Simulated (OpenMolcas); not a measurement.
## Single-point calculation, with input and output: CF₂ (charge +1) (part 1 of 2)

System: CF₂, charge +1, multiplicity 2.
Method: HF/STO-3G, ROHF (OpenMolcas 26.06).

The geometry is that of the parent species in another charge or spin state. The geometry comes from this level: GFN2-xTB.

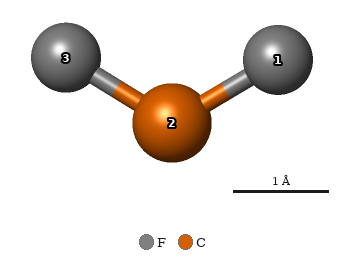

The structure (ball-and-stick view, seen at a tilt; atoms are numbered from 1 in the order of the input).

### The input
```
&gateway
baslib=$CurrDir
coord
3
angstrom
F        0.396940       1.032800       0.332770
C        0.326820      -0.272180       0.149730
F       -0.723760      -0.760620      -0.482500
basis=STO-3G
group=NoSym
&seward
&scf
uhf
charge=1
spin=2
scramble=0.25
prorbitals=1 1
&rasscf
fileorb=$Project.UnaOrb
spin=2
nactel=1 0 0
inactive=11
ras2=1
outorbitals=Canonical
orblisting=Nothing
```

Run on 1 thread of Intel Xeon @ 2.50GHz (Skylake/Cascade Lake), 12 GiB of memory available, shared host.

Launched with:
```bash
export MOLCAS_MEM=1860
pymolcas step1.inp > step1.log
```

### The program's output
```
--- Start Module: gateway ---

                                              &GATEWAY

                       available to each process: 1.9 GB of memory, 1 thread

 Basis Set     1 Label: F.STO-3G
 Basis set is read from library:.
 basistype.tbl is not found

 Basis Set     2 Label: C.STO-3G
 Basis set is read from library:.
 basistype.tbl is not found

 Basis Set     3 Label: F.STO-3G
 Basis set is read from library:.
 basistype.tbl is not found

++    Symmetry information:
      ---------------------

                    Character Table for C1

                             E
                    a        1  x, y, xy, Rz, z, xz, Ry, yz, Rx, I
--

++    Basis set information:
      ----------------------

      Basis set label: F.STO-3G.........

      Electronic valence basis set:
      ------------------
      Associated Effective Charge   9.000000 au
      Associated Actual Charge      9.000000 au
      Nuclear Model: Point charge

      Shell  nPrim  nBasis  Cartesian Spherical Contaminant
         s       6       2        X
         p       3       1        X

      Basis set label: C.STO-3G.........

      Electronic valence basis set:
      ------------------
      Associated Effective Charge   6.000000 au
      Associated Actual Charge      6.000000 au
      Nuclear Model: Point charge

      Shell  nPrim  nBasis  Cartesian Spherical Contaminant
         s       6       2        X
         p       3       1        X

      Basis set label: F.STO-3G.........

      Electronic valence basis set:
      ------------------
      Associated Effective Charge   9.000000 au
      Associated Actual Charge      9.000000 au
      Nuclear Model: Point charge

      Shell  nPrim  nBasis  Cartesian Spherical Contaminant
         s       6       2        X
         p       3       1        X
--

++    Molecular structure info:
      -------------------------

                    ************************************************
                    **** Cartesian Coordinates / bohr, angstrom ****
                    ************************************************

     Center  Label                x              y              z                     x              y              z
        1      F1               0.750108       1.951709       0.628844              0.396940       1.032800       0.332770
        2      C2               0.617600      -0.514346       0.282949              0.326820      -0.272180       0.149730
        3      F3              -1.367708      -1.437363      -0.911793             -0.723760      -0.760620      -0.482500

                    ***************************************
                    *    InterNuclear Distances / bohr    *
                    ***************************************

               1 F1            2 C2            3 F3
    1 F1       0.000000
    2 C2       2.493718        0.000000
    3 F3       4.283050        2.494157        0.000000

                    *******************************************
                    *    InterNuclear Distances / angstrom    *
                    *******************************************

               1 F1            2 C2            3 F3
    1 F1       0.000000
    2 C2       1.319619        0.000000
    3 F3       2.266493        1.319851        0.000000

                    **************************************
                    *    Valence Bond Angles / degree    *
                    **************************************
                          Atom centers                 Phi
                      1 F1       2 C2       3 F3       118.34
--

            Nuclear Potential Energy             62.21677249 au

--- Stop Module: gateway /rc=_RC_ALL_IS_WELL_ ---

--- Start Module: seward ---

                                              &SEWARD

                       available to each process: 1.9 GB of memory, 1 thread

               SEWARD will generate:
                  Multipole Moment integrals up to order  2
                  Kinetic Energy integrals
                  Nuclear Attraction integrals (point charge)
                  One-Electron Hamiltonian integrals
                  Velocity integrals
                  Orbital angular momentum around ( -0.0864   0.0720  -0.0396 )
                  Velocity quadrupole around ( -0.0864   0.0720  -0.0396 )
                  Two-Electron Repulsion integrals

                   Integrals are discarded if absolute value <: 1.00E-14
                   Integral cutoff threshold is set to       <: 1.00E-16

            Nuclear Potential Energy             62.21677249 au

      Basis set specifications :
      Symmetry species         a
      Basis functions           15

--- Stop Module: seward /rc=_RC_ALL_IS_WELL_ ---
--- Module seward spent 1 second ---

--- Start Module: scf ---

                                                &SCF

                       available to each process: 1.9 GB of memory, 1 thread

++    Input section:
      --------------

      Header of the integral files:

      Cartesian coordinates in angstrom:
      -----------------------------------------------------
      No.  Label        X            Y            Z
      -----------------------------------------------------
       1   F1         0.39694000   1.03280000   0.33277000
       2   C2         0.32682000  -0.27218000   0.14973000
       3   F3        -0.72376000  -0.76062000  -0.48250000
      -----------------------------------------------------
      Nuclear repulsion energy =   62.21677249
--

++    Orbital specifications:
      -----------------------

      Symmetry species               1
                                     a
      Frozen orbitals                0
      Start temperature = 0.500
      End temperature   = 0.010
      Temperature Factor= 0.460
      Deleted orbitals               0
      Total number of orbitals      15
      Number of basis functions     15
--

      Molecular charge                           1.000

++    Optimization specifications:
      ----------------------------

      SCF Algorithm: Conventional USCF
      D(i)-D(i-1) density differences are used
      Number of density matrices in core                 5
      Maximum number of NDDO SCF iterations            400
      Maximum number of HF SCF iterations              400
      Threshold for SCF energy change             1.00E-09
      Threshold for density matrix                1.00E-04
      Threshold for Fock matrix                   1.50E-04
      Threshold for linear dependence             1.00E-09
      Threshold at which DIIS is turned on        1.50E-01
      Maximum depth in the DIIS procedure                5
      Maximum depth in the BFGS Hessian update          30
      Threshold at which QNR/C2DIIS is turned on  7.50E-02
      Threshold for Norm(delta) (QNR/C2DIIS)      1.00E-03
      All orbitals punched on: UHFORB
--

      Input vectors read from INPORB
      Orbital file label: *Guess orbitals
      Start orbitals are scrambled in order to introduce symmetry breaking

++ Convergence information
                               UHF SCF        iterations: Energy and convergence statistics

Iter     Tot. SCF        One-elec.       Two-elec.     Energy      Max Dij or  Max Fij      DNorm      TNorm      AccCon     Time
         Energy          Energy          Energy        Change      Delta Norm                                                in Sec.
   1  -229.366468333  -436.381955279   144.798714453   0.00E+00    1.25E-01*   1.67E+00*    7.34E+00   4.95E+01   None         0.
   2  -231.440562055  -440.061624318   146.404289769  -2.07E+00*   3.47E-01*   3.68E-01*    3.32E+00   4.98E+01   EDIIS        0.
   3  -232.590037338  -438.948527191   144.141717360  -1.15E+00*   1.65E-01*   9.61E-02*    2.93E+00   4.94E+01   EDIIS        0.
   4  -233.021997196  -440.117974867   144.879205177  -4.32E-01*   1.52E-01*   7.83E-02*    1.32E+00   4.95E+01   EDIIS        0.
   5  -233.083680630  -439.360621990   144.060168866  -6.17E-02*   9.81E-02*   5.65E-02*    7.06E-01   4.94E+01   EDIIS        0.
   6  -233.093595964  -439.721652345   144.411283888  -9.92E-03*   3.75E-02*   2.48E-02*    3.38E-01   4.94E+01   EDIIS        0.

       Fermi aufbau procedure completed!
      nOcc(alpha)=   12
      nOcc(beta) =   11

   7  -233.096684799  -439.566488994   144.253031702  -3.09E-03*   2.94E-02*   1.30E-02*    1.77E-01   4.94E+01   c2DIIS       0.
   8  -233.097848992  -439.653420995   144.338799509  -1.16E-03*   3.72E-02*   6.13E-03*    1.03E-01   4.94E+01   QNRc2DIIS    0.
   9  -233.098312035  -439.612479218   144.297394689  -4.63E-04*   5.99E-02*   4.17E-03*    6.14E-02   4.94E+01   QNRc2DIIS    0.
  10  -233.098701842  -439.619341181   144.303866846  -3.90E-04*   2.46E-02*   2.54E-03*    9.87E-02   4.94E+01   QNRc2DIIS    0.
  11  -233.098762794  -439.633843487   144.318308200  -6.10E-05*   1.28E-02*   7.14E-04*    3.95E-02   4.94E+01   QNRc2DIIS    0.
  12  -233.098774844  -439.636149937   144.320602600  -1.20E-05*   1.50E-03*   3.49E-04*    2.08E-02   4.94E+01   QNRc2DIIS    0.
  13  -233.098775710  -439.635510689   144.319962486  -8.66E-07*   2.51E-03*   1.67E-04*    2.42E-03   4.94E+01   QNRc2DIIS    0.
  14  -233.098776421  -439.635165070   144.319616155  -7.11E-07*   1.44E-03*   8.75E-05     4.05E-03   4.94E+01   QNRc2DIIS    0.
  15  -233.098776582  -439.635527239   144.319978164  -1.61E-07*   2.55E-04    3.10E-05     2.36E-03   4.94E+01   QNRc2DIIS    0.
  16  -233.098776593  -439.635566435   144.320017348  -1.16E-08*   4.18E-04    2.18E-05     4.17E-04   4.94E+01   QNRc2DIIS    0.
  17  -233.098776605  -439.635529601   144.319980503  -1.15E-08*   1.42E-04    6.87E-06     6.80E-04   4.94E+01   QNRc2DIIS    0.
  18  -233.098776606  -439.635514921   144.319965822  -1.06E-09*   1.75E-05    1.93E-06     2.34E-04   4.94E+01   QNRc2DIIS    0.
  19  -233.098776606  -439.635514484   144.319965385  -4.55E-11    1.75E-05    1.50E-06     2.87E-05   4.94E+01   QNRc2DIIS    0.

       Convergence after  19 Iterations
--

 *****************************************************************************************************************************
 *                                             SCF/KS-DFT Program, Final results                                             *
 *                                                       Final Results                                                       *
 *****************************************************************************************************************************

::    Total SCF energy                               -233.0987766061
      One-electron energy                            -439.6355144841
      Two-electron energy                             144.3199653846
      Nuclear repulsion energy                         62.2167724934
      Kinetic energy (interpolated)                   228.3020498964
      Virial theorem                                    1.0210104408
      Total spin, S(S+1)                                0.7630683966
      Total spin, S                                     0.5065129888
      Max non-diagonal density matrix element           0.0000063235
      Max non-diagonal Fock matrix element              0.0000017036

      All orbitals with orbital energies smaller than  E(LUMO)+0.5 are printed

++    Molecular orbitals:
      -------------------

      Title: UHF orbitals (alpha)

      Molecular orbitals for symmetry species 1: a

          Orbital            1         2         3         4         5         6         7         8         9        10
          Energy          -26.5574  -26.5572  -11.7570   -2.0453   -1.9857   -1.2505   -1.0961   -1.0847   -1.0325   -0.9439
          Occ. No.          1.0000    1.0000    1.0000    1.0000    1.0000    1.0000    1.0000    1.0000    1.0000    1.0000

          Orbital           11        12        13        14        15
          Energy           -0.9218   -0.8476   -0.2477    0.1227    0.1797
          Occ. No.          1.0000    1.0000    0.0000    0.0000    0.0000

--

      All orbitals with orbital energies smaller than  E(LUMO)+0.5 are printed

++    Molecular orbitals:
      -------------------

      Title: UHF orbitals (beta)

      Molecular orbitals for symmetry species 1: a
```

The OpenMolcas run behind this (3 atoms in its input) took 3.9 s of wall time on one thread of Intel Xeon Platinum 8259CL (Skylake/Cascade Lake). The machine was shared, so the time is rough.
